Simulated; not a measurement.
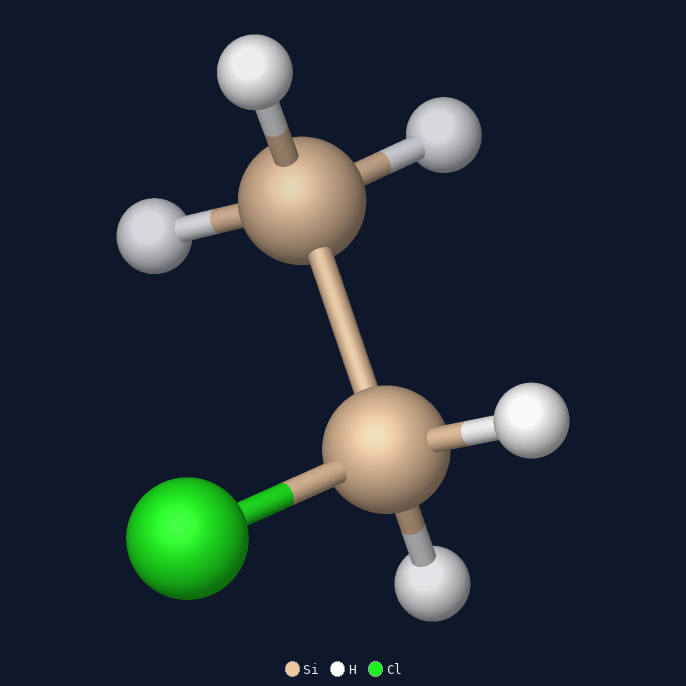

Rendered structure (ball-and-stick style).

Computed geometry: PBE0-D4/def2-TZVP optimisation.

Describe the molecule.

The molecule is ClH5Si2. This geometry has Cs symmetry. Coordination: 2 Si tetrahedral.

The parts below concern this one geometry. Atoms keep their numbers from picture to picture.

**Vibrations**

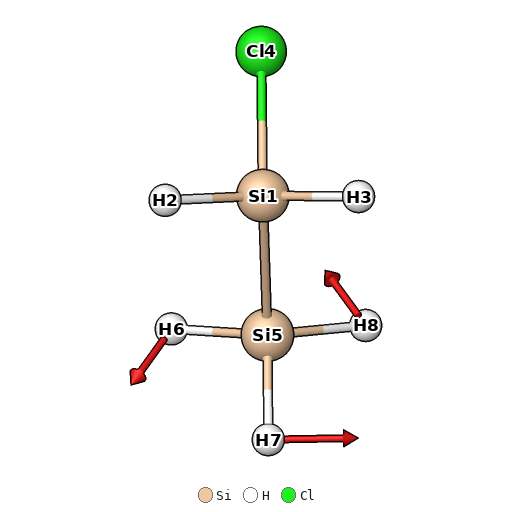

The arrows show one normal mode. Harmonic vibrations computed with RKS PBE0-D4/def2-TZVP at a stationary point of the same level.

Describe the motion.

A torsion or out-of-plane motion in which bond lengths and bond angles hardly change.

Estimate its harmonic wavenumber.

103 cm⁻¹; it is mode 1 of 18 counted from the lowest.

**Dipole moment**

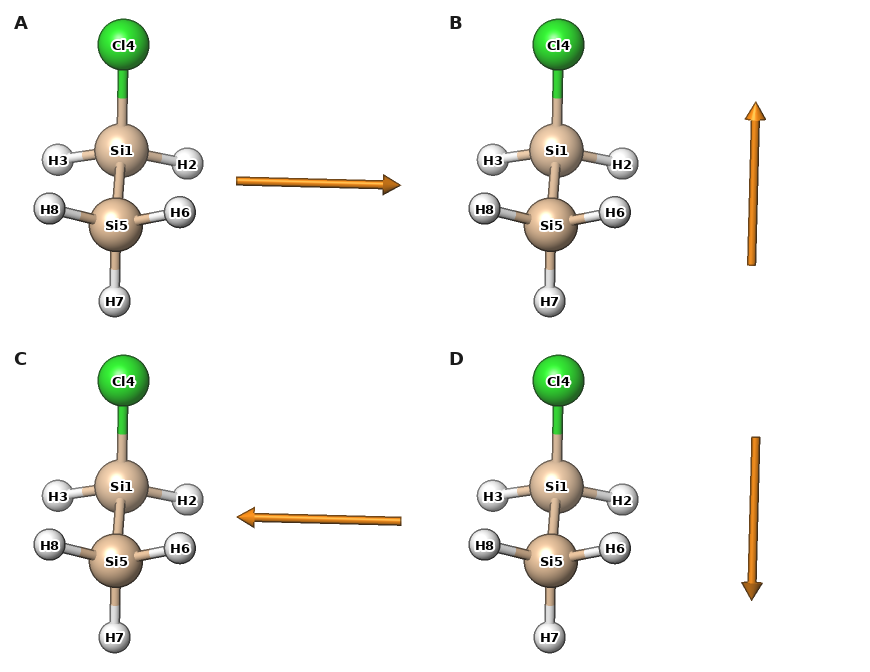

The same molecule four times, each with an arrow. Properties computed with RKS PBE0-D4/def2-TZVP.

Which arrow points along the dipole moment, from the negative to the positive end?

D. The dipole moment is 1.34 D; it points from the side of Cl4 to the side of H7 (the outermost atoms at the two ends).

**Electronic properties**

Properties computed with RKS r2SCAN-D4/def2-TZVPP.

What is the dispersion correction?

−4.0 kJ/mol.

Wall-clock times with 8 atoms in the input: r2SCAN-D4/def2-TZVPP, 2.9 s; PBE0-D4/def2-TZVP relaxation, 34 s; PBE0-D4/def2-TZVP vibrational analysis, 51 s. They ran on 4 threads of Arm Neoverse V1. Launch command: `dft run in.yaml --threads 4 --pin off --events-out ev --progress --plain --max-ram 9574MiB`. This isn't a like-for-like benchmark. The hosts were shared, and the program was a development build.
